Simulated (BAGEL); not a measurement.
# CH5AlO2 (SMILES C[Al](O)O): HF/3-21G (density fitting with cc-pvqz-jkfit)

Aim: the vertical ionisation energy of CH5AlO2 at HF/3-21G (density fitting with cc-pvqz-jkfit), from 2 runs. 

The calculation is run with BAGEL 1.2.2.

1 further run of the same task is left out (set aside as unsound or not needed).

## (1) The system as given

The species is CH5AlO2 (9 atoms), meant as a singlet with charge 0. As SMILES, `C[Al](O)O`. The shape is that of a PBE0-D4/def2-TZVP optimisation. This is one conformer, not always the lowest.

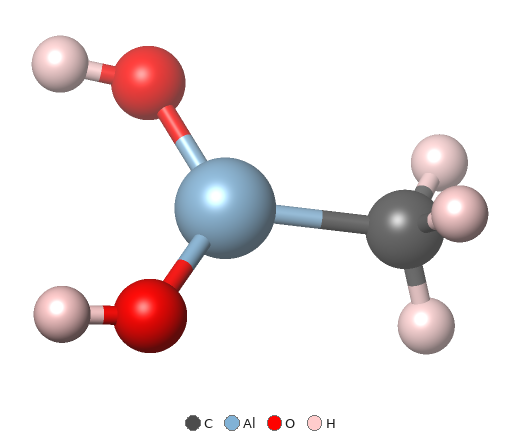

The structure, seen from a chosen angle (carbon dark grey, aluminium light blue, oxygen red, hydrogen pink).

## (2) The energy at HF/3-21G (density fitting with cc-pvqz-jkfit)

The input, input.json:

```json
{ "bagel": [

{
  "title": "molecule",
  "basis": "3-21g",
  "df_basis": "cc-pvqz-jkfit",
  "angstrom": true,
  "geometry": [
    { "atom": "C", "xyz": [      -0.025110,       1.109820,      -1.034090 ] },
    { "atom": "Al", "xyz": [      -0.001290,      -0.302910,       0.285630 ] },
    { "atom": "O", "xyz": [       0.957740,      -1.672870,      -0.006720 ] },
    { "atom": "O", "xyz": [      -0.933740,      -0.131550,       1.694140 ] },
    { "atom": "H", "xyz": [      -0.226970,       0.712350,      -2.032300 ] },
    { "atom": "H", "xyz": [      -0.780650,       1.863510,      -0.803740 ] },
    { "atom": "H", "xyz": [       0.945840,       1.611200,      -1.084700 ] },
    { "atom": "H", "xyz": [       1.048330,      -2.422320,       0.577320 ] },
    { "atom": "H", "xyz": [      -0.984140,      -0.767250,       2.404460 ] }
  ]
},

{
  "title": "hf"
},

{
  "title": "print",
  "file": "orbitals.molden",
  "orbitals": true
}

]}
```

Started as:

```bash
$ BAGEL_NUM_THREADS=1 BAGEL input.json > input.out
```

Standard output:

```text
* using 1 threads per process

  ===============================================================
  ===============================================================

  *** Geometry ***

  { "atom" : "C", "xyz" : [     -0.047451,      2.097256,     -1.954147 ] },
  { "atom" : "Al", "xyz" : [     -0.002438,     -0.572417,      0.539762 ] },
  { "atom" : "O", "xyz" : [      1.809866,     -3.161266,     -0.012699 ] },
  { "atom" : "O", "xyz" : [     -1.764513,     -0.248593,      3.201461 ] },
  { "atom" : "H", "xyz" : [     -0.428911,      1.346146,     -3.840490 ] },
  { "atom" : "H", "xyz" : [     -1.475215,      3.521524,     -1.518848 ] },
  { "atom" : "H", "xyz" : [      1.787379,      3.044727,     -2.049786 ] },
  { "atom" : "H", "xyz" : [      1.981057,     -4.577521,      1.090977 ] },
  { "atom" : "H", "xyz" : [     -1.859755,     -1.449892,      4.543771 ] },

  Number of auxiliary basis functions:      721

  Since a DF basis is specified, we compute 2- and 3-index integrals:
    o Being stored without compression. Storage requirement is 0.014 GB

  Number of basis functions:       50
  Number of electrons      :       40

    * METHOD: MOLECULE                             0.67

  *** RHF ***

  === Nuclear Repulsion ===
   158.3329310517

      * DIIS with orbital gradients will be used.

  === RHF iteration (3-21g) ===
      0       -429.93220489          0.03738515           0.05
      1       -430.10373708          0.02080614           0.05
      2       -430.17214939          0.00151439           0.05
      3       -430.17288168          0.00045341           0.05
      4       -430.17293230          0.00007386           0.05
      5       -430.17293599          0.00001591           0.05
      6       -430.17293616          0.00000333           0.05
      7       -430.17293617          0.00000080           0.05
      8       -430.17293617          0.00000034           0.05
      9       -430.17293617          0.00000010           0.05
     10       -430.17293617          0.00000004           0.05
     11       -430.17293617          0.00000001           0.05
    * SCF iteration converged.

    * Permanent dipole moment:
           (   -0.030746,     0.733205,    -0.681876) a.u.

    * METHOD: HF                                   0.79

    * METHOD: PRINT                                0.01

  ===============================================================
```

It took 3.9 s on 1 thread of Intel Xeon 6975P-C (Granite Rapids), shared host; peak memory 0.097 GiB.

## (3) The doublet cation at the same level

input.json: that of step 2 with these lines changed.

```diff
@@ -21,3 +21,5 @@
 {
-  "title": "hf"
+  "title": "uhf",
+  "charge": 1,
+  "nopen": 1
 },
```

Started as:

```bash
$ BAGEL_NUM_THREADS=1 BAGEL input.json > input.out
```

Standard output:

```text
* using 1 threads per process

  ===============================================================
  ===============================================================

  *** Geometry ***

  { "atom" : "C", "xyz" : [     -0.047451,      2.097256,     -1.954147 ] },
  { "atom" : "Al", "xyz" : [     -0.002438,     -0.572417,      0.539762 ] },
  { "atom" : "O", "xyz" : [      1.809866,     -3.161266,     -0.012699 ] },
  { "atom" : "O", "xyz" : [     -1.764513,     -0.248593,      3.201461 ] },
  { "atom" : "H", "xyz" : [     -0.428911,      1.346146,     -3.840490 ] },
  { "atom" : "H", "xyz" : [     -1.475215,      3.521524,     -1.518848 ] },
  { "atom" : "H", "xyz" : [      1.787379,      3.044727,     -2.049786 ] },
  { "atom" : "H", "xyz" : [      1.981057,     -4.577521,      1.090977 ] },
  { "atom" : "H", "xyz" : [     -1.859755,     -1.449892,      4.543771 ] },

  Number of auxiliary basis functions:      721

  Since a DF basis is specified, we compute 2- and 3-index integrals:
    o Being stored without compression. Storage requirement is 0.014 GB

  Number of basis functions:       50
  Number of electrons      :       40

    * METHOD: MOLECULE                             0.69

  *** Open-shell HF ***

  === Nuclear Repulsion ===
   158.3329310517

      * DIIS with orbital gradients will be used.

  === UHF iteration (3-21g) ===
      0       -429.56803161          0.06889927           0.15
      1       -429.72369149          0.04234147           0.15
      2       -429.77008598          0.02639061           0.15
      3       -429.79693964          0.00121124           0.15
      4       -429.79741895          0.00044760           0.11
      5       -429.79751474          0.00016894           0.10
      6       -429.79753937          0.00004694           0.10
      7       -429.79754341          0.00001551           0.14
      8       -429.79754413          0.00000727           0.13
      9       -429.79754427          0.00000359           0.14
     10       -429.79754432          0.00000151           0.14
     11       -429.79754433          0.00000076           0.13
     12       -429.79754433          0.00000035           0.15
     13       -429.79754433          0.00000013           0.15
     14       -429.79754433          0.00000006           0.16
     15       -429.79754433          0.00000003           0.15
     16       -429.79754433          0.00000001           0.15
     17       -429.79754433          0.00000001           0.16
    * SCF iteration converged.

    * S^2 (UHF) is 0.7537

    * Permanent dipole moment:
           (    0.000330,    -0.982883,     0.920430) a.u.

    * METHOD: UHF                                  2.70

    * METHOD: PRINT                                0.01

  ===============================================================
```

Run time: 5.7 s. Hardware: 1 thread of Intel Xeon 6975P-C (Granite Rapids), shared host; peak memory 0.097 GiB.

## (4) What came out

Level: HF/3-21G (density fitting with cc-pvqz-jkfit).

| quantity | value |
| --- | --- |
| singlet CH5AlO2: total energy | -430.17294 Eh |
| singlet CH5AlO2: dipole moment | 2.55 D |
| singlet CH5AlO2: HOMO energy | -11.60 eV |
| singlet CH5AlO2: LUMO energy | 3.52 eV |
| singlet CH5AlO2: HOMO–LUMO gap | 15.11 eV |
| doublet cation: total energy | -429.79754 Eh |
| doublet cation: ⟨S²⟩ | 0.754 |
| vertical ionisation energy (to the doublet cation) | 10.215 eV |

In words: The vertical ionisation energy comes to 10.21 eV (236 kcal/mol). The negative HOMO energy of the first species, 11.60 eV, lies 1.38 eV above that difference.
